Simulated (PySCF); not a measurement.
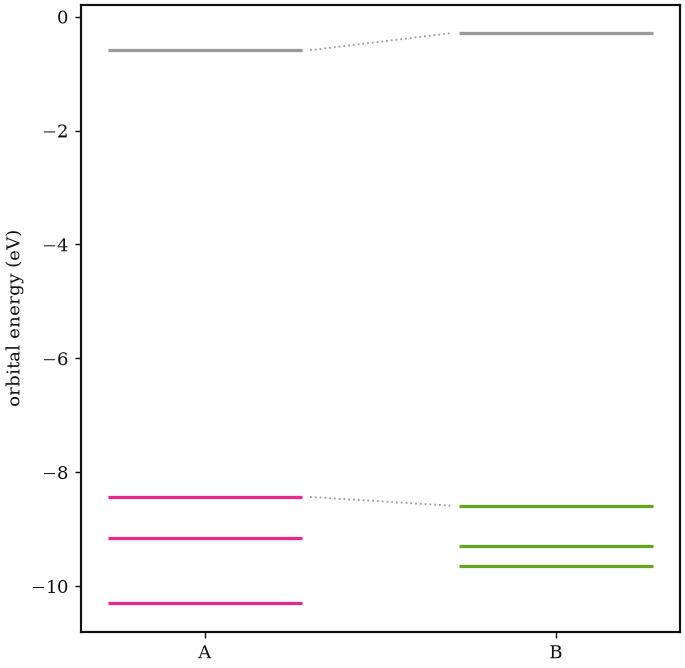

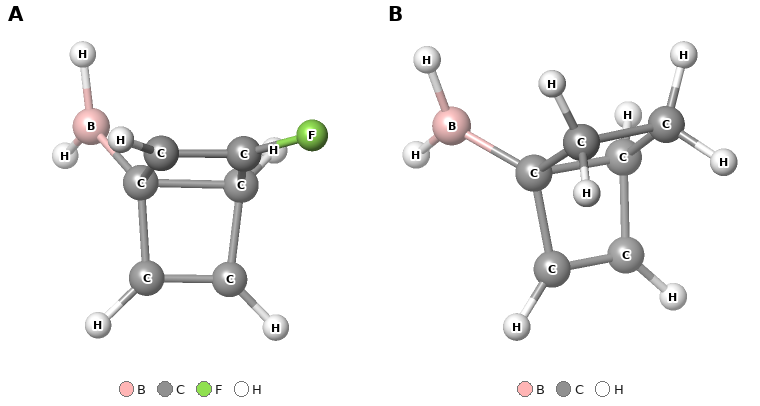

Related molecules: A is C₆H₆BF, SMILES B[C@@]12C=C[C@@H]1C(F)=C2; B is C₆H₉B, SMILES B[C@@]12C=C[C@@H]1CC2. Frontier orbital energies, CAM-B3LYP/def2-SVPD with PySCF 2.14.0, at a GFN2-xTB geometry (no frequency check); drawn are at most three filled levels and, in grey, the LUMO with any level within 0.03 eV of it; dotted lines join the HOMOs and the LUMOs.

> What does the change do to the frontier levels?

From A to B the HOMO falls by 0.15 eV and the LUMO rises by 0.30 eV, so the separation goes from 7.85 to 8.30 eV.

Caveats, for all or some of the runs: the tight-binding geometry is rougher than a DFT one and adds to the error.

Of two timed runs behind this (TDDFT CAM-B3LYP/def2-SVPD; inputs of 14 to 16 atoms), the shorter needed 31 s of wall time and the longer 34 s, on one thread of Arm Neoverse V2. The hosts were shared, so the times are rough.
